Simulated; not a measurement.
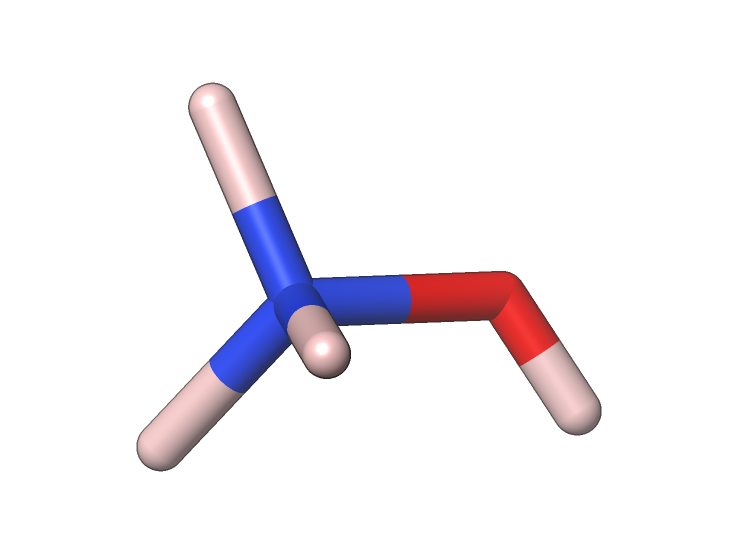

Colours: silicon blue, hydrogen pink, oxygen red.

The geometry was computed by an optimisation with PBE0-D4/def2-TZVP.

> What is the molecular formula?

H4OSi, 6 atoms: 4 hydrogen, 1 oxygen and 1 silicon.

> Which point group does it belong to?

Cs.

> How many sets of symmetry-equivalent atoms are there?

5: 1 Si, 1 H, 2 H, 1 O, 1 H.

More results for the same structure follow; atom numbers are the same in all pictures, views and colours differ.

## Vibrations

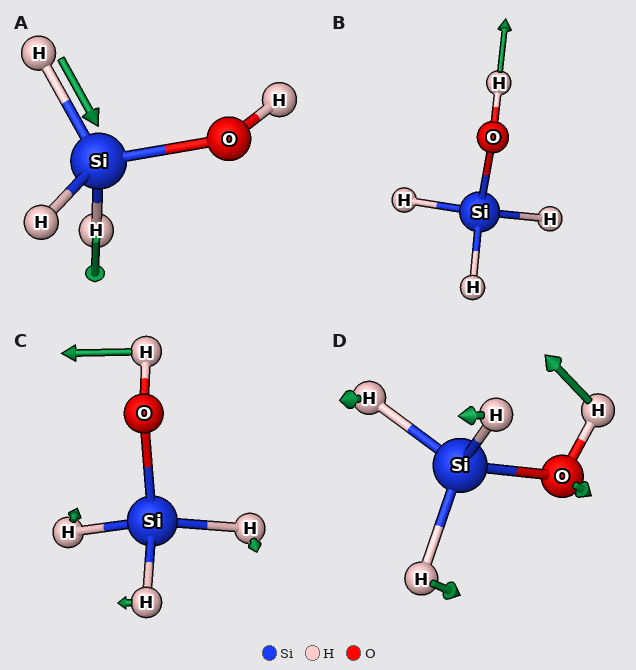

4 normal modes of one molecule or complex, as arrows. Harmonic vibrations computed with RKS PBE0-D4/def2-TZVP at a stationary point of the same level.

> Match the panels to the wavenumbers 195 cm⁻¹, 847 cm⁻¹, 2207 cm⁻¹, 3931 cm⁻¹.

A: 2207 cm⁻¹, out-of-phase stretching of 2 Si–H bonds
B: 3931 cm⁻¹, O–H stretching
C: 195 cm⁻¹, a torsion or out-of-plane motion in which bond lengths and bond angles hardly change
D: 847 cm⁻¹

## Dipole moment

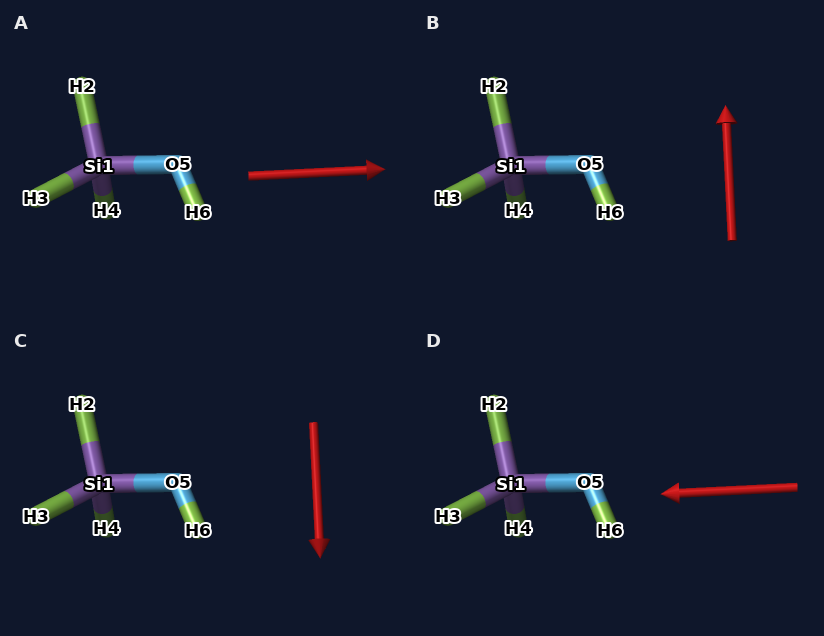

The same molecule four times, each with an arrow. Properties computed with RKS PBE0-D4/def2-TZVP.

> Which arrow points along the dipole moment, from the negative to the positive end?

C. The dipole moment is 1.36 D; it points from the side of H2 to the side of H6 (the outermost atoms at the two ends).

## Charges

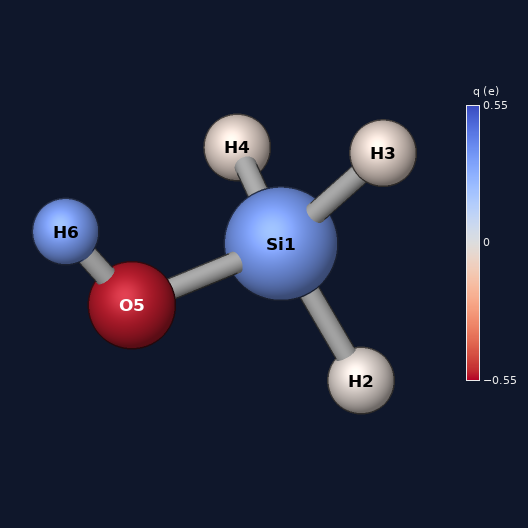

Atoms are coloured by their Mulliken charges. Method: RKS PBE0-D4/def2-TZVP.

> Which atom carries the highest charge (most positive or least negative)?

Si1 (0.33 e).

> And the lowest?

O5 (−0.53 e).

List the Mulliken charges.

| atom | value (e) |
| --- | --- |
| Si1 | 0.33 |
| H2 | −0.03 |
| H3 | −0.05 |
| H4 | −0.05 |
| O5 | −0.53 |
| H6 | 0.32 |

Mulliken values depend strongly on the basis set and can even reverse the polarity of a bond.

Wall times with 6 atoms in the input: PBE0-D4/def2-TZVP relaxation, 1.9 s; PBE0-D4/def2-TZVP vibrational analysis, 9.5 s. They ran on 4 threads of Arm Neoverse V2. Launch command: `dft run in.yaml --threads 4 --pin off --events-out ev --progress --plain --max-ram 9574MiB`. Each time covers all that its run computed. The hosts were shared, so the times are rough. The program was a development build.
